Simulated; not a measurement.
## Geometry relaxation, with input and output: CH$_{5}$BrOZn (part 1 of 2)

The run: geometry relaxation of CH$_{5}$BrOZn. Method and program: RKS revPBE-D4/def2-SVP.

The input holds or restrains some coordinates. It belongs to a series of runs on one base structure; here: pulled along the bonds that form and break, towards end B. Figures and captions count atoms from 1; the log counts them from 0 in places.

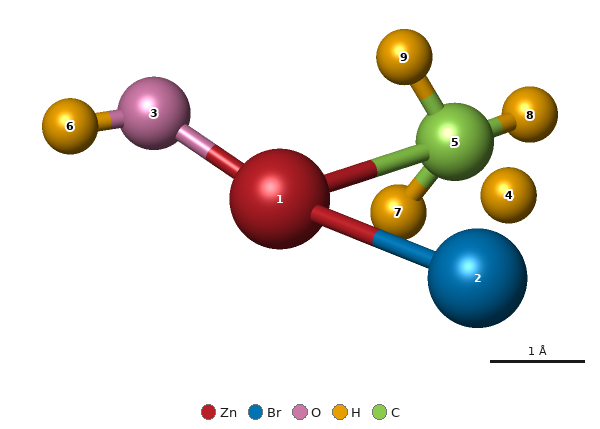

*The structure as given in the input (ball-and-stick view, seen at an oblique angle; atoms are numbered from 1 in the order of the input). Sticks mark near contacts.*

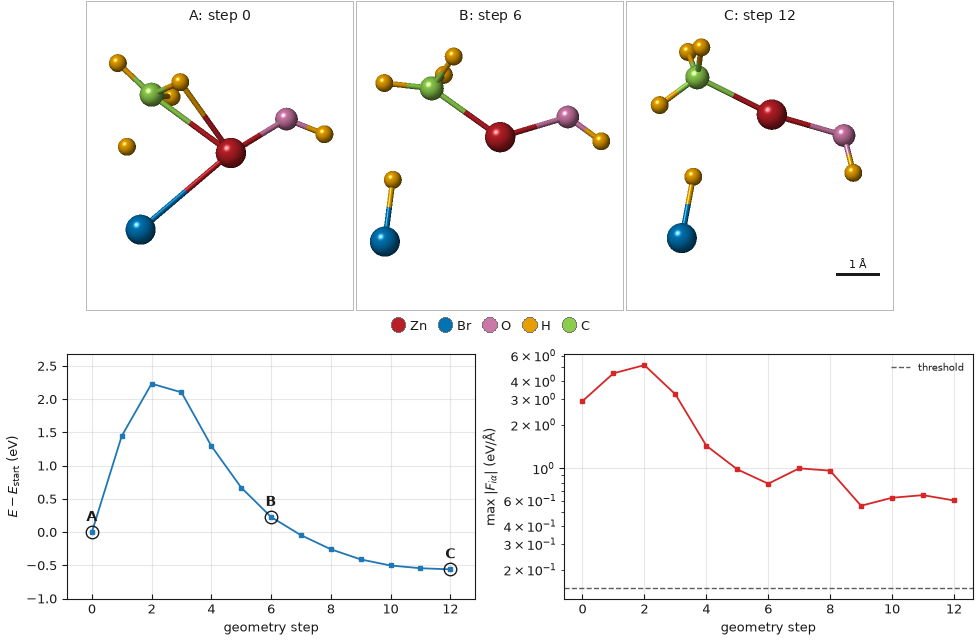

*Frames of the restrained relaxation (ball-and-stick view, seen at a tilt) above the curves, on which the letters mark them (the first geometry is step 0 here and step 1 in the log).*

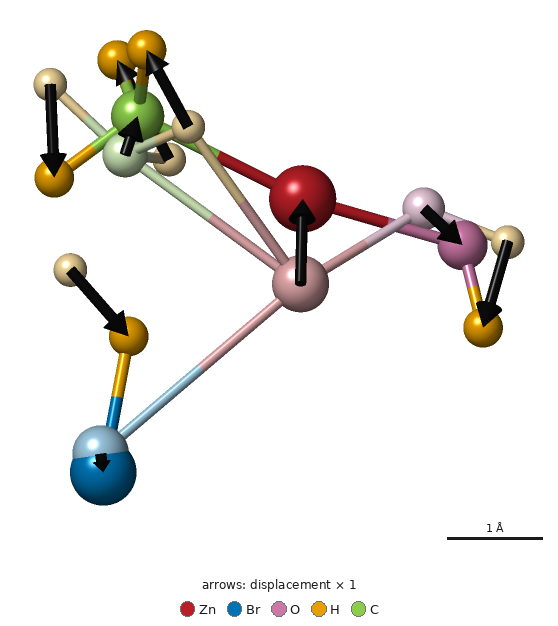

*Start (faint) and end (solid) with the displacements as black arrows, at true length (ball-and-stick view, seen at a tilt). The two geometries are laid on each other by the best rigid fit.*

The largest move after the best rigid fit is that of H9, 1.19 Å. Largest moves by element: H 1.19 Å, Zn 1.02 Å, O 0.56 Å, C 0.43 Å, Br 0.20 Å. Among the contacts that change: Zn1–Br2 2.824 → 3.719 Å, Br2–H4 2.002 → 1.489 Å, Zn1–H7 2.152 → 2.551 Å, Zn1–C5 2.307 → 1.972 Å. New bonds form: Br2–H4 (2.00 → 1.49 Å). Among the angles that change: O3–Zn1–C5 107.8° → 169.0°, Zn1–C5–H8 173.2° → 117.7°, Zn1–C5–H7 68.0° → 108.3°. Over 12 geometry steps the energy falls by 0.560 eV. The largest force component goes from 2.9 to 0.6 eV/Å. (Atoms are counted from 1 in the order of the input.)

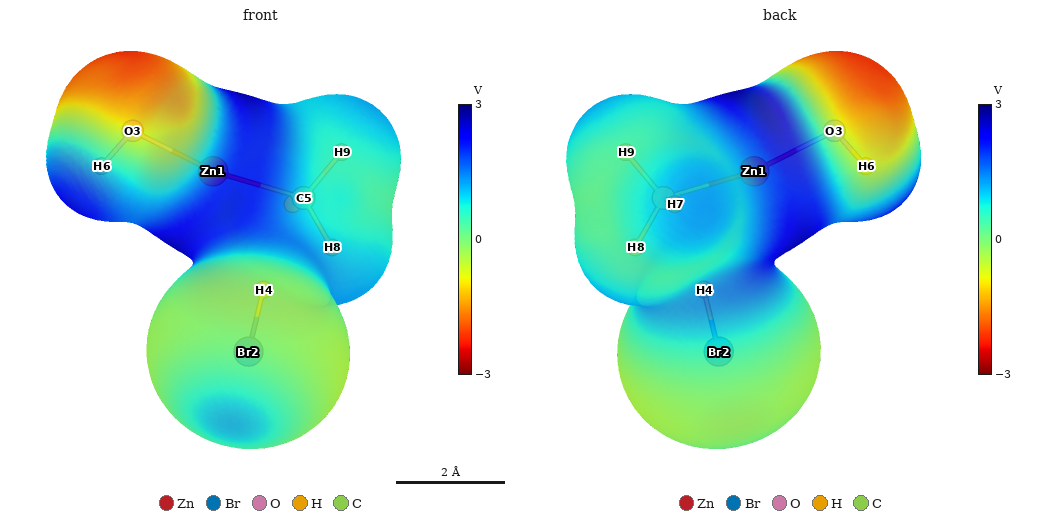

*The electrostatic potential painted on the density surface at 0.004 e/bohr³, seen at a tilt and from behind; red is negative and blue positive.*

A positive charge is drawn to the negative regions and a negative charge to the positive ones.

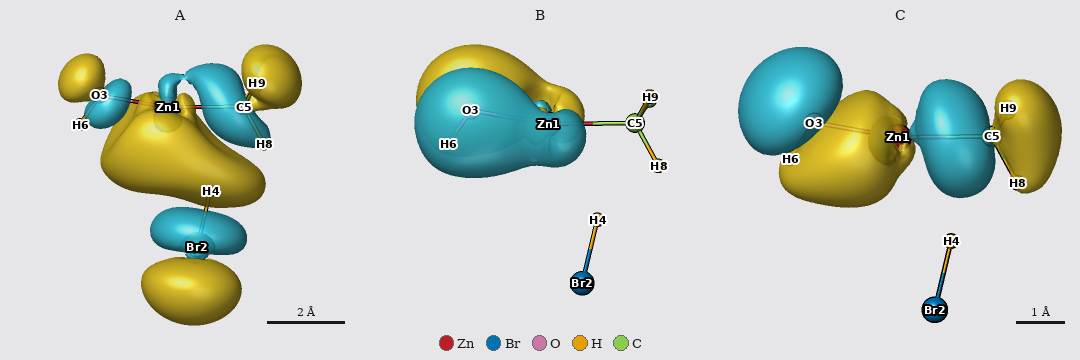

*Three frontier orbitals at ±0.06 Å⁻³ᐟ² (yellow and cyan are the two phases).*

C is the HOMO−1 (−6.60 eV). B is the HOMO (−5.82 eV). A is the LUMO (−1.40 eV). By Hirshfeld shares it lies mainly on Zn1 (30 %), Br2 (25 %), H4 (15 %) and C5 (15 %). The HOMO–LUMO gap is 4.42 eV between the orbital energies.

The input and output of the run follow.

**Input**
```yaml
crystal:
  periodic: [false, false, false]
  atoms:
    - { symbol: Zn, position_ang: [-0.5272, 0.118, -1.0045] }
    - { symbol: Br, position_ang: [1.7753, -1.3238, -1.7771] }
    - { symbol: O, position_ang: [-2.1712, 0.4696, -0.5883] }
    - { symbol: H, position_ang: [1.5291, -0.631, 0.0846] }
    - { symbol: C, position_ang: [0.6995, 0.058, 0.949] }
    - { symbol: H, position_ang: [-2.8484, 0.6078, -1.2496] }
    - { symbol: H, position_ang: [0.5611, 1.0835, 0.5818] }
    - { symbol: H, position_ang: [1.203, 0.1288, 1.907] }
    - { symbol: H, position_ang: [-0.2213, -0.5109, 1.0971] }
basis:
  gaussian: { orbitals: def2-SVP }
hamiltonian:
  xc: revpbe
  dispersion: d4
relax:
  f_tol: 0.15
  max_steps: 25
  restrain:
    - { distance: [0, 4], at: 1.98, k: 30.0 }
    - { distance: [3, 1], at: 1.51, k: 30.0 }
    - { distance: [0, 1], at: 3.72, k: 30.0 }
    - { distance: [3, 4], at: 2.37, k: 30.0 }
output:
  orbitals: {}
```

Command:
```bash
dft run input.yaml --threads 2 --pin off --max-ram 3072MiB --backend cpu --events-out ev --progress --plain --runs-dir out
```

**Output**
```
The last accepted step is kept in [file] (removed where the run ends without a failure and the disk answers)
Engine: dft, aarch64-unknown-linux-gnu
Functional definition: revPBE
  parameter kappa = 1.245
  parameter beta = 0.06672455060314922
  exchange = pbe_x(kappa = kappa, mu = beta*pi^2/3)
  correlation = pbe_c(beta = beta)
1294 factors; their error is unknown
mean field evaluation 1: about -121588.1413 eV, gradient 8.9e1 eV
mean field evaluation 2: about -121467.3858 eV, gradient 2.1e2 eV
mean field evaluation 4: about -121602.3572 eV, gradient 1.9e1 eV
mean field evaluation 8: about -121603.1861 eV, gradient 2.7e-1 eV
mean field evaluation 16: about -121603.0957 eV, gradient 1.9e-3 eV
mean field -121603.09571562 eV, -4468.8313420105 hartree, gradient 8.6e-6 eV, S^2 0.000000; 0 other end points of the search recorded, 0 dependent functions left out
the calculation of the forces begins
reference -121603.09577059 eV, -4468.8313440305 hartree; 42, 42 occupied and 74, 74 virtual orbitals, 1294 factors
relax step   1: F+E_penalty+E_count = -121603.57038803 eV  Δ(F+E_penalty+E_count) = +0.000e0 eV  max|allowed force component| = 2.912e0 eV/Å  E_restraint = 31.90574106 eV  max|allowed force component, restraints' pulls added| = 2.982e1 eV/Å  Δτ_max = 0.0000 Å  (30 SCF iters, accepted)
  distance Zn 0 - C 4 = 2.3075 Å
  distance H 3 - Br 1 = 2.0016 Å
  distance Zn 0 - Br 1 = 2.8244 Å
  distance H 3 - C 4 = 1.3821 Å
these checks for a lower state are left out or cut short: starts, cluster_reference, orbital_swaps, neighbouring_geometries, increment
1294 factors; their error is unknown
mean field -121601.65103045 eV, -4468.7782508097 hartree, gradient 2.5e-5 eV, S^2 0.000000; 0 other end points of the search recorded, 0 dependent functions left out
[... from here on the field's lines of each further geometry are left out, up to the last ...]
relax step   2: F+E_penalty+E_count = -121602.12399665 eV  Δ(F+E_penalty+E_count) = +1.446e0 eV  max|allowed force component| = 4.529e0 eV/Å  E_restraint = 16.74463537 eV  max|allowed force component, restraints' pulls added| = 2.092e1 eV/Å  Δτ_max = 0.1948 Å  (35 SCF iters, accepted)
relax step   3: F+E_penalty+E_count = -121601.33690504 eV  Δ(F+E_penalty+E_count) = +7.871e-1 eV  max|allowed force component| = 5.159e0 eV/Å  E_restraint = 6.73042919 eV  max|allowed force component, restraints' pulls added| = 1.281e1 eV/Å  Δτ_max = 0.1949 Å  (34 SCF iters, accepted)
relax step   4: F+E_penalty+E_count = -121601.46722346 eV  Δ(F+E_penalty+E_count) = -1.303e-1 eV  max|allowed force component| = 3.246e0 eV/Å  E_restraint = 1.26381493 eV  max|allowed force component, restraints' pulls added| = 5.163e0 eV/Å  Δτ_max = 0.1948 Å  (35 SCF iters, accepted)
relax step   5: F+E_penalty+E_count = -121602.27389931 eV  Δ(F+E_penalty+E_count) = -8.067e-1 eV  max|allowed force component| = 1.436e0 eV/Å  E_restraint = 0.04396635 eV  max|allowed force component, restraints' pulls added| = 1.436e0 eV/Å  Δτ_max = 0.1946 Å  (35 SCF iters, accepted)
relax step   6: F+E_penalty+E_count = -121602.89940427 eV  Δ(F+E_penalty+E_count) = -6.255e-1 eV  max|allowed force component| = 9.859e-1 eV/Å  E_restraint = 0.00602298 eV  max|allowed force component, restraints' pulls added| = 9.859e-1 eV/Å  Δτ_max = 0.1991 Å  (30 SCF iters, accepted)
relax step   7: F+E_penalty+E_count = -121603.34258537 eV  Δ(F+E_penalty+E_count) = -4.432e-1 eV  max|allowed force component| = 7.849e-1 eV/Å  E_restraint = 0.01004372 eV  max|allowed force component, restraints' pulls added| = 7.849e-1 eV/Å  Δτ_max = 0.1950 Å  (29 SCF iters, accepted)
relax step   8: F+E_penalty+E_count = -121603.61577738 eV  Δ(F+E_penalty+E_count) = -2.732e-1 eV  max|allowed force component| = 1.002e0 eV/Å  E_restraint = 0.01234832 eV  max|allowed force component, restraints' pulls added| = 1.002e0 eV/Å  Δτ_max = 0.1950 Å  (29 SCF iters, accepted)
relax step   9: F+E_penalty+E_count = -121603.82774021 eV  Δ(F+E_penalty+E_count) = -2.120e-1 eV  max|allowed force component| = 9.656e-1 eV/Å  E_restraint = 0.01434012 eV  max|allowed force component, restraints' pulls added| = 9.656e-1 eV/Å  Δτ_max = 0.1943 Å  (30 SCF iters, accepted)
relax step  10: F+E_penalty+E_count = -121603.98069883 eV  Δ(F+E_penalty+E_count) = -1.530e-1 eV  max|allowed force component| = 5.532e-1 eV/Å  E_restraint = 0.01074499 eV  max|allowed force component, restraints' pulls added| = 4.744e-1 eV/Å  Δτ_max = 0.1990 Å  (28 SCF iters, accepted)
relax step  11: F+E_penalty+E_count = -121604.07207158 eV  Δ(F+E_penalty+E_count) = -9.137e-2 eV  max|allowed force component| = 6.278e-1 eV/Å  E_restraint = 0.00984244 eV  max|allowed force component, restraints' pulls added| = 5.600e-1 eV/Å  Δτ_max = 0.1972 Å  (30 SCF iters, accepted)
relax step  12: F+E_penalty+E_count = -121604.11327346 eV  Δ(F+E_penalty+E_count) = -4.120e-2 eV  max|allowed force component| = 6.547e-1 eV/Å  E_restraint = 0.00913586 eV  max|allowed force component, restraints' pulls added| = 6.547e-1 eV/Å  Δτ_max = 0.1928 Å  (30 SCF iters, accepted)
the calculation of the forces begins
reference -121603.72419748 eV, -4468.8544382927 hartree; 42, 42 occupied and 74, 74 virtual orbitals, 1294 factors
```

The revPBE-D4/def2-SVP relaxation behind this (9 atoms in its input) needed 37 s of wall time on 2 threads of Arm Neoverse V1. The host was shared, so the time is rough. The program was a development build.
